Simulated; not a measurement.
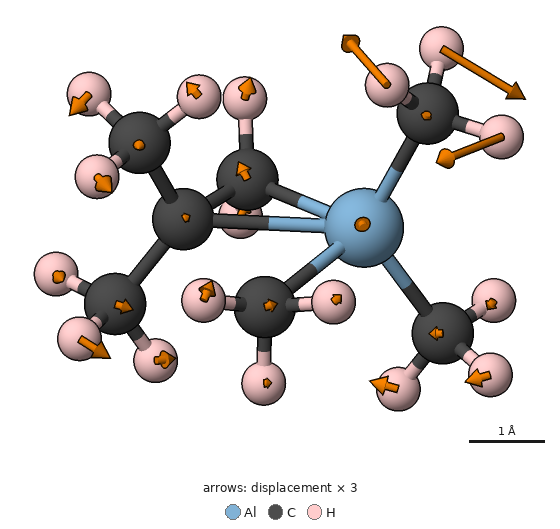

This is a constrained relaxation of C7H17Al. The starting structure is drawn; orange arrows show the displacements, 3 times their true length. The two geometries are superimposed by the best rigid fit.

A ball-and-stick model, seen at a tilt.

The reaction that was planned forms Al1–C5, C2–C6 and breaks Al1–C2 (atoms numbered from 1 in input order).

Computed with an electronic-structure code, RKS PBE0-D4/def2-SVP. (held fixed: the distance between atoms 1 (Al) and 5 (C), the distance between atoms 2 (C) and 6 (C), the distance between atoms 1 (Al) and 2 (C), counting from 1; force threshold 0.04 eV/Å; at most 150 steps)

Q: Atoms of which element are displaced furthest, and by how much?

A: Hydrogen: up to 0.48 Å, against 0.10 Å for carbon.

Q: Describe the change and its energy.

A: The largest move after the best rigid fit is that of an H atom, 0.48 Å. Largest moves by element: H 0.48 Å, C 0.10 Å, Al 0.09 Å. Among the contacts that change: Al–C 2.422 → 2.366 Å, Al–C 1.996 → 1.971 Å, C–H 1.087 → 1.099 Å, C–C 1.501 → 1.505 Å. Among the angles between lasting bonds that change: Al–C–H 116.3° → 110.9°, Al–C–H 145.2° → 140.0°, H–C–H 111.6° → 115.5°. Among other motions, torsion angles change about Al–C by about 25°. Over 7 accepted moves (9 points after the start) the energy falls by 0.143 eV. The largest force component left free by the constraints goes from 0.51 to 0.011 eV/Å. The line search rejected the trial steps at points 4, 8 of the run, counted from 0. The forces were under the threshold at step 5 (counted from 0), but the run went on from there. The run took about 30 s of wall time on a shared GPU.

Hardware used: one NVIDIA H100 GPU, with 5 threads of AMD EPYC 7R13. The host and GPU were shared with other jobs. The program was a development build.
